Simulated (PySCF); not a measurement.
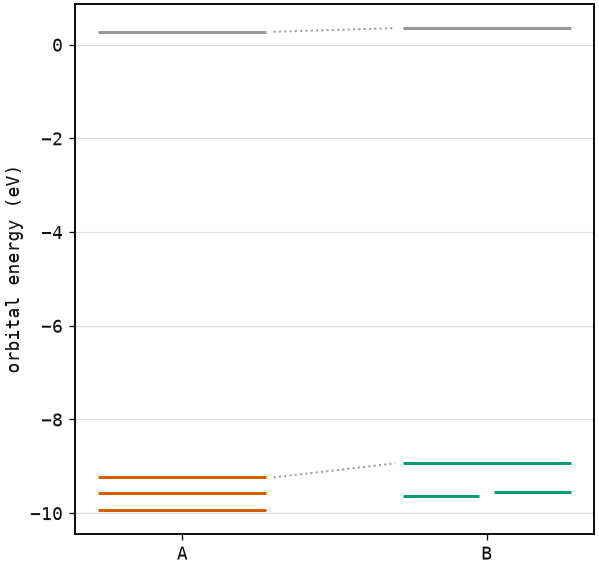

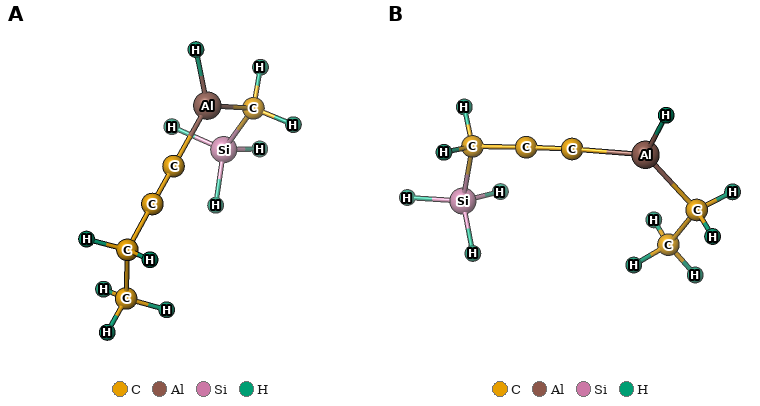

Related molecules: A is C₅H₁₁AlSi, SMILES CCC#[C][AlH][CH2][SiH3], singlet; B is C₅H₁₁AlSi, SMILES C[CH2][AlH][C]#CC[SiH3], singlet. Frontier orbital energies, ωB97X-D/def2-SVPD in PySCF 2.14.0, at a GFN2-xTB geometry (no frequency check); drawn are at most three filled levels and, in grey, the LUMO with any level within 0.03 eV of it; dotted lines join the HOMOs and the LUMOs.

What does the change do to the frontier levels?

Answer. From A to B the HOMO rises by 0.30 eV and the LUMO rises by 0.08 eV, so the separation goes from 9.51 to 9.29 eV.

Caveats, for all or some of the runs: empty levels above zero depend strongly on the basis; one conformer of a flexible molecule; the tight-binding geometry is rougher than a DFT one and adds to the error.

Run times: of two timed runs behind this (TDDFT wB97X-D/def2-SVPD; inputs of 18 atoms), the shorter took 62 s of wall time and the longer 64 s, on one thread of Arm Neoverse V1. The hosts were shared, so the times are rough.
